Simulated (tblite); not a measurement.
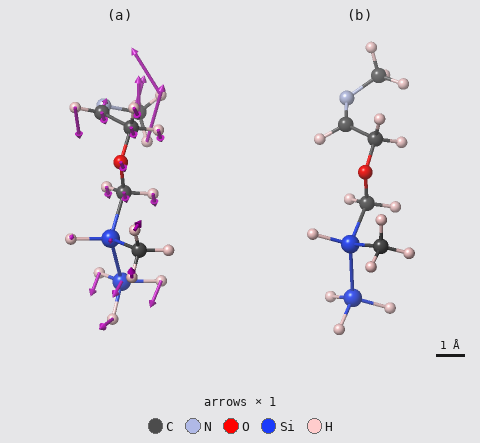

The structure of C5H15NOSi2 before (left) and after (right) a relaxation, at one scale. The purple arrows give the displacements, at their true length.

A ball-and-stick model, seen from a free direction.

All numbers below come from GFN2-xTB geometry optimisation, gas phase (tblite 0.8.0). 

Q: Describe what moved and what it gained.

A: Over 182 geometry steps the energy falls by 6.76 kcal/mol. The atom that moves furthest after the best rigid fit is an H atom (2.37 Å). Largest moves by element: H 2.37 Å, C 1.41 Å, Si 0.79 Å, O 0.57 Å, N 0.30 Å. Among the contacts that change: C–Si 1.856 → 1.904 Å, C–Si 1.877 → 1.916 Å, C–N 1.466 → 1.432 Å, C–O 1.435 → 1.414 Å. Bond angles that change, for instance: O–C–Si 115.0° → 105.7°, C–Si–H 110.5° → 105.2°, C–N–C 118.7° → 123.4°. Among other motions, groups turn about C–N by about 55°, C–C by about 55°.

Timing: the GFN2-xTB geometry optimisation behind this (24 atoms in its input) took 3.4 s of wall time on one thread of Arm Neoverse N1, with a peak memory of 0.19 GiB. The host was shared with other jobs.
